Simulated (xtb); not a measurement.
# C2H10BSi− (SMILES CC[BH2-][SiH3]): GFN2-xTB

We compute an optimisation with harmonic vibrations of C2H10BSi−. 

Program for the calculation: xtb 6.7.1.

1 further run of the same task is left out (set aside as unsound or not needed).

## 1. The molecule

C2H10BSi−: 14 atoms, total charge -1, spin state singlet. As SMILES, `CC[BH2-][SiH3]`. Geometry: relaxed at GFN2-xTB. This is one conformer, not always the lowest. The run starts from this shape.

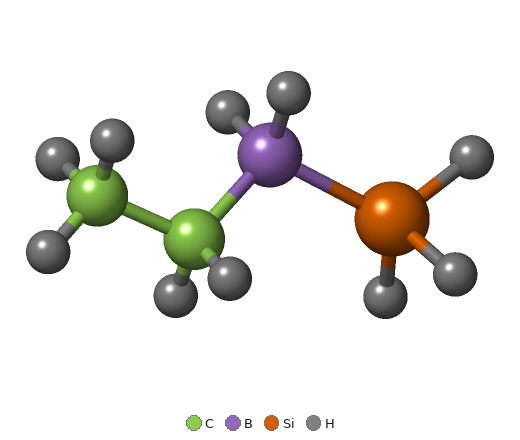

Viewed from a chosen angle; carbon green, boron purple, silicon orange, hydrogen grey.

## 2. An optimisation with harmonic vibrations at GFN2-xTB

The input, input.xyz:

```xyz
14

C     -0.84524     1.99541     0.16127
C     -0.74111     0.49093    -0.08198
B      0.78563    -0.11329     0.15959
Si     0.80588    -2.05797    -0.18277
H     -1.86241     2.38154     0.00908
H     -0.54466     2.23263     1.18243
H     -0.17734     2.53238    -0.51328
H     -1.08277     0.29184    -1.10786
H     -1.46642    -0.00694     0.57739
H      1.13227     0.12830     1.31326
H      1.56764     0.46506    -0.59031
H      2.08382    -2.82411    -0.02899
H     -0.07284    -2.94986     0.63959
H      0.41754    -2.56592    -1.53743
```

Launch:

```bash
$ xtb input.xyz --chrg -1 -u 0 --gfn 2 --ohess vtight > xtb.out
```

The log of the run:

```text
* xtb version 6.7.1
[...]
          :  # basis functions                  32          :
[...]
          :  # electrons                        26          :
[...]
          :  Hamiltonian                  GFN2-xTB          :
[...]
          :  net charge                         -1          :
          :  unpaired electrons                  0          :
[...]
   *** convergence criteria satisfied after 12 iterations ***
[...]
   *** GEOMETRY OPTIMIZATION CONVERGED AFTER 6 ITERATIONS ***
[...]
   *** convergence criteria satisfied after 3 iterations ***
[...]
         ::                     SUMMARY                     ::
         :::::::::::::::::::::::::::::::::::::::::::::::::::::
         :: total energy             -12.529801213729 Eh    ::
         :: gradient norm              0.000144006064 Eh/a0 ::
         :: HOMO-LUMO gap              4.831667045518 eV    ::
         ::.................................................::
         :: SCC energy               -12.674128254057 Eh    ::
         :: -> isotropic ES            0.137957734409 Eh    ::
         :: -> anisotropic ES          0.019418200991 Eh    ::
         :: -> anisotropic XC          0.007120237192 Eh    ::
         :: -> dispersion             -0.010921876625 Eh    ::
         :: repulsion energy           0.144327040329 Eh    ::
         :: add. restraining           0.000000000000 Eh    ::
         :: total charge              -1.000000000000 e     ::
         :::::::::::::::::::::::::::::::::::::::::::::::::::::
[...]
        13        2.0000           -0.1491532              -4.0587 (HOMO)
        14                          0.0284075               0.7730 (LUMO)
[...]
     #   Z          covCN         q      C6AA      α(0)
     1   6 C        3.748    -0.065    21.821     6.663
     2   6 C        3.708    -0.117    22.898     6.840
     3   5 B        3.637     0.104    20.473     7.376
     4  14 Si       3.659     0.373   100.646    19.230
     5   1 H        0.923    -0.033     3.694     3.006
     6   1 H        0.924    -0.004     3.129     2.766
     7   1 H        0.924    -0.004     3.129     2.766
     8   1 H        0.923    -0.052     4.146     3.184
     9   1 H        0.923    -0.052     4.146     3.184
    10   1 H        0.909    -0.253    15.795     6.217
    11   1 H        0.909    -0.253    15.792     6.216
    12   1 H        0.906    -0.218    12.281     5.482
    13   1 H        0.907    -0.213    11.833     5.381
    14   1 H        0.907    -0.213    11.837     5.382
[...]
molecular dipole:
                 x           y           z       tot (Debye)
 q only:       -0.924       1.059      -0.022
   full:       -1.253       1.599      -0.000       5.163
molecular quadrupole (traceless):
[...]
          | TOTAL ENERGY              -12.529801213736 Eh   |
          | TOTAL ENTHALPY            -12.414652573984 Eh   |
          | TOTAL FREE ENERGY         -12.453300257365 Eh   |
          | GRADIENT NORM               0.000143958622 Eh/α |
[...]
```

Standard error:

```text
normal termination of xtb
```

It took 1.2 s on 1 thread of Intel Xeon Platinum 8259CL at 2.50GHz (Skylake/Cascade Lake), shared host.

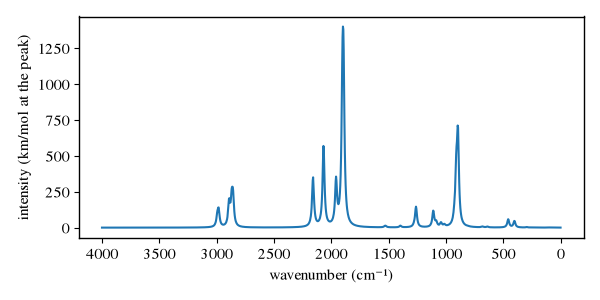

Harmonic infrared spectrum, unscaled, lines broadened by 10 cm⁻¹.

## 3. Results

At GFN2-xTB:

| quantity | value |
| --- | --- |
| total energy at the end | -12.52980 Eh |
| HOMO energy | -4.06 eV |
| LUMO energy | 0.77 eV |
| HOMO–LUMO gap | 4.83 eV |
| dispersion energy | -28.68 kJ/mol |
| mean polarisability (D4 model) | 83.7 bohr³ |
| lowest harmonic wavenumber | 87 cm⁻¹ |
| highest harmonic wavenumber | 2994 cm⁻¹ |
| zero-point energy | 280.8 kJ/mol |

In words: At the final geometry: Bond lengths: C1–C2 1.527 Å, C2–B3 1.659 Å, B3–Si4 1.974 Å, C1–H5 1.099 Å, C1–H6 1.090 Å, C1–H7 1.090 Å, C2–H8 1.099 Å, C2–H9 1.099 Å, B3–H10 1.228 Å, B3–H11 1.228 Å, Si4–H12 1.499 Å, Si4–H13 1.498 Å, Si4–H14 1.498 Å. Some angles: C1–C2–B3 113.4°, C2–B3–Si4 110.2°, C1–C2–H8 107.8°, C1–C2–H9 107.8°, B3–C2–H8 110.9°, B3–C2–H9 110.9°, C2–C1–H5 112.8°, C2–C1–H6 110.1°, C2–C1–H7 110.1°, C2–B3–H10 109.0°. All 36 modes are real, so the shape is a minimum at this level.
